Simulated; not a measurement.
CH$_{5}$B$_{2}$F (SMILES BB(C)F)

Input file:

```
crystal:
  periodic: [false, false, false]
  atoms:
    - {symbol: C, position_ang: [-2.443017, 1.115487, 0.217937]}
    - {symbol: B, position_ang: [-1.038450, 1.322276, -0.462208]}
    - {symbol: B, position_ang: [0.089182, 0.075145, -0.630955]}
    - {symbol: F, position_ang: [-0.768521, 2.555580, -0.921241]}
    - {symbol: H, position_ang: [-2.590550, 1.871896, 1.009704]}
    - {symbol: H, position_ang: [-2.611414, 0.117287, 0.649716]}
    - {symbol: H, position_ang: [-3.230117, 1.298685, -0.537279]}
    - {symbol: H, position_ang: [0.909402, -0.165780, 0.225029]}
    - {symbol: H, position_ang: [0.081535, -0.674869, -1.580047]}
basis:
  gaussian:
    orbitals: def2-TZVPD
hamiltonian:
  xc: {name: PBE0}
output:
  forces: true
  orbitals: {seedname: orbitals}
```

Launched as:

```sh
dft run input.yaml --threads 2 --pin off --max-ram 4350MiB --events-out events.jsonl --progress --plain --runs-dir runs
```

Geometry: B3LYP-D3(BJ)/def2-SVP.

Computed with isolated molecule in a Gaussian basis; Kohn-Sham density functional theory, functional PBE0.

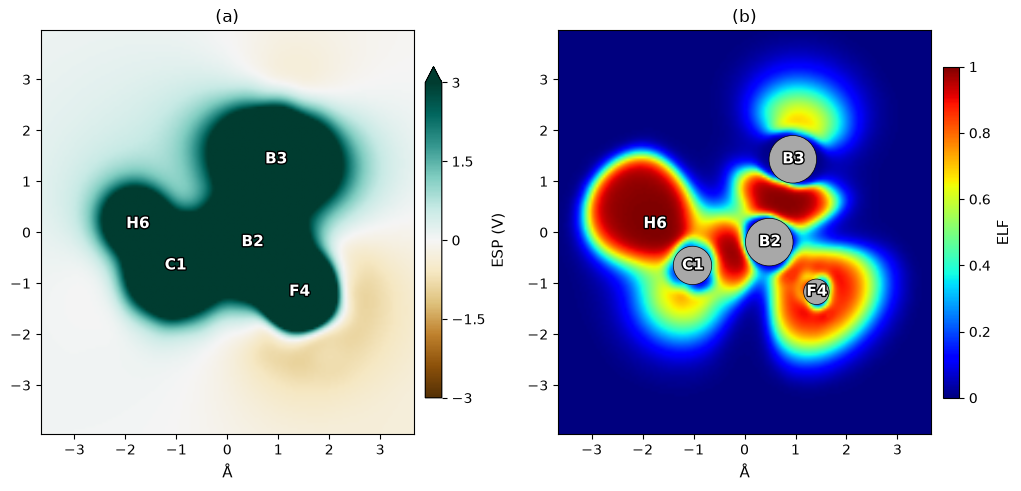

Figure 1. (a) molecular electrostatic potential; (b) ELF on the plane of atoms C1, B2 and F4. Grey discs cover the atomic cores in the ELF map.

Q: Describe what can be read from this map.

A: Atoms in the plane: C, B, F and H.
B–F (1.34 Å): the ELF peaks at about 0.85 between the atoms, as expected for a polar covalent bond.
C–B (1.57 Å): the ELF peaks at about 1 between the atoms, as expected for a covalent bond.
B–B (1.69 Å): the ELF peaks at about 1 between the atoms (localised, covalent bonding).
C–H (1.10 Å): the ELF climbs to about 1 towards the hydrogen, as it does in any bond to H; a covalent bond by its length.
The ELF also peaks beside F4, away from the bonds: lone-pair regions.
In this plane, outside the dense part of the molecule, the potential is most negative (−0.9 V) near F4.

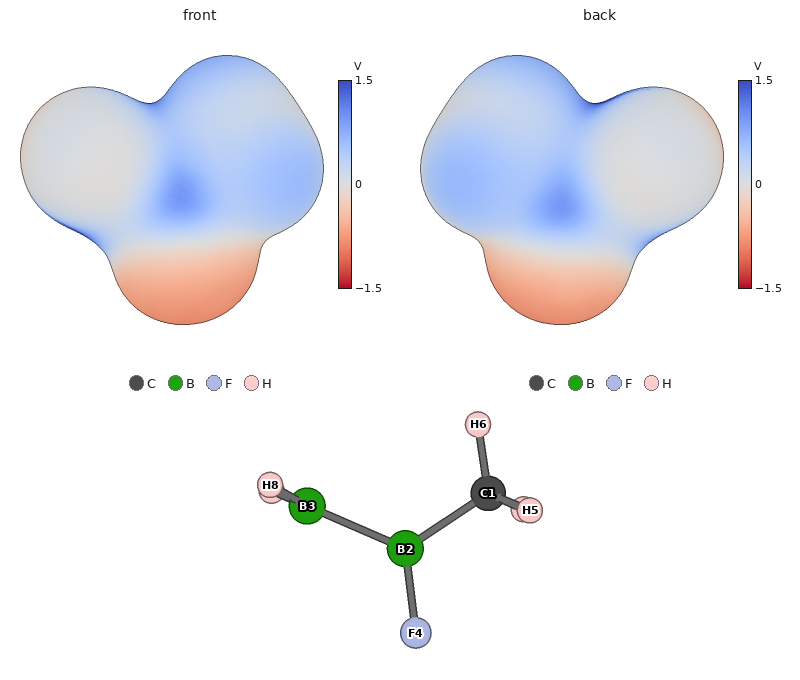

Figure 2. The electrostatic potential painted on the density surface at 0.001 e/bohr³, seen from the front and from behind; the colour scale runs from red (negative) to blue (positive). The bare structure is drawn below in the same view.

Q: Where is the surface potential most negative and most positive?

A: The most negative region (about −0.8 V, or −18 kcal/mol for a unit charge) lies over F4, the most positive (about +1.5 V, or +35 kcal/mol for a unit charge) over B3.

Q: How polar is the molecule by this calculation?

A: Its dipole moment is 1.18 D.

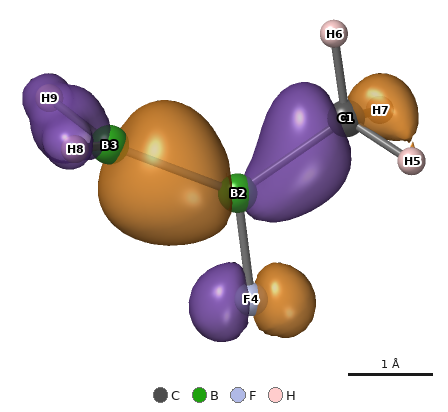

Figure 3. The HOMO at ±0.2 Å⁻³ᐟ² (orange and purple are the two phases), seen at a tilt.

Q: Describe this orbital and give its energy.

A: Its weight (Hirshfeld) is mainly on B3 (about 30 %), B2 (about 25 %), C1 (about 15 %) and F4 (about 15 %). Its energy is −8.03 eV.

Run time: the run behind this (9 atoms in its input) needed 3.6 s of wall time on 2 threads of Arm Neoverse V1. The host was shared, so the time is rough. The program was a development build.
